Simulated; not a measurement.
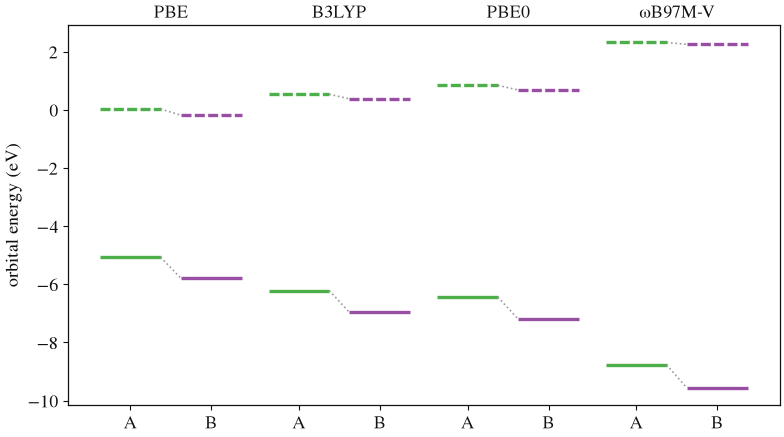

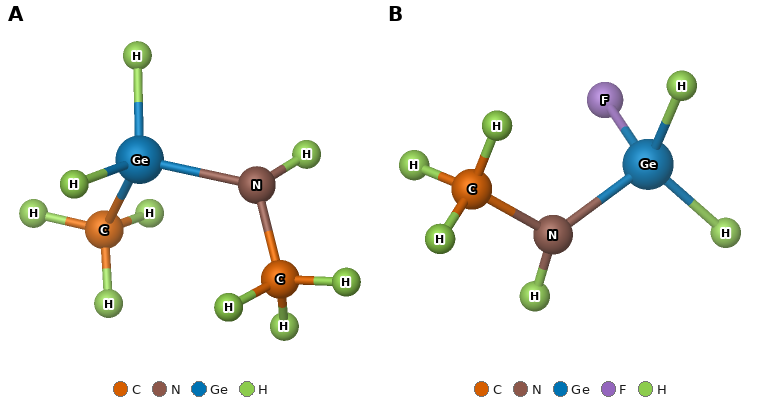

One change: A, C₂H₉GeN (SMILES C[NH][GeH2][CH3]), becomes B, CH₆FGeN (SMILES C[NH][GeH2][F]). CH₃ on Ge is replaced by F. HOMO (solid) and LUMO (dashed) computed in def2-TZVPP at PBE0-D4/def2-TZVP geometries, both minima by their frequencies, gas phase. Empty levels above zero depend strongly on the basis.

What does the change do to HOMO and LUMO?

PBE: the HOMO falls by 0.72 eV, the LUMO falls by 0.21 eV, and the separation goes from 5.10 to 5.61 eV. B3LYP: the HOMO falls by 0.75 eV, the LUMO falls by 0.16 eV, and the separation goes from 6.75 to 7.35 eV. PBE0: the HOMO falls by 0.76 eV, the LUMO falls by 0.16 eV, and the separation goes from 7.28 to 7.88 eV. ωB97M-V: the HOMO falls by 0.79 eV, the LUMO falls by 0.07 eV, and the separation goes from 11.09 to 11.81 eV.

Do the functionals agree on the effect?

They agree on the direction for both levels; the HOMO shift lies between −0.79 and −0.72 eV and the LUMO shift between −0.21 and −0.07 eV, while the separations themselves differ by up to 6.2 eV between functionals.

Known limits of this run: one conformer of each flexible molecule.
